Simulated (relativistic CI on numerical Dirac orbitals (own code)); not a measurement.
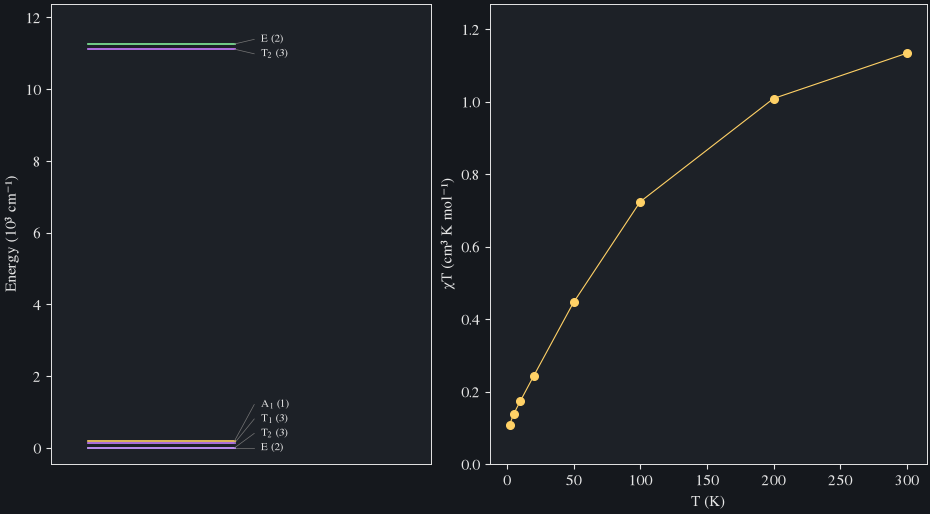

Ti²⁺ (3d²) in a field of Oh symmetry with 10Dq = 26,650 cm⁻¹. Labels give the double-group representation and, in brackets, the degeneracy; the lowest 6 of 20 levels are drawn. Method of calculation: relativistic CI on Dirac orbitals, KLI exchange-only orbitals, Breit term, model QED, valence Slater integrals scaled by 0.9 (in-house radial CI code). One open-shell configuration in a parametric field without covalency; powder susceptibility by Van Vleck's formula.

### Describe the ground state and the magnetism.

The free ion's lowest level is ³F₂. The ground level is E, a doublet, with total spin S = 1.00 (from expectation values). The next level lies at 1.7 cm⁻¹ (T₂). The field lowers the ground state by 19,400 cm⁻¹ against the free ion. χT is 0.107 cm³ K mol⁻¹ at 2 K, 0.446 at 50 K and 1.13 at 300 K, an effective moment of 3.01 μB at room temperature.

Note: the configuration is the one typed, which at low charge need not be the free ion's ground configuration.
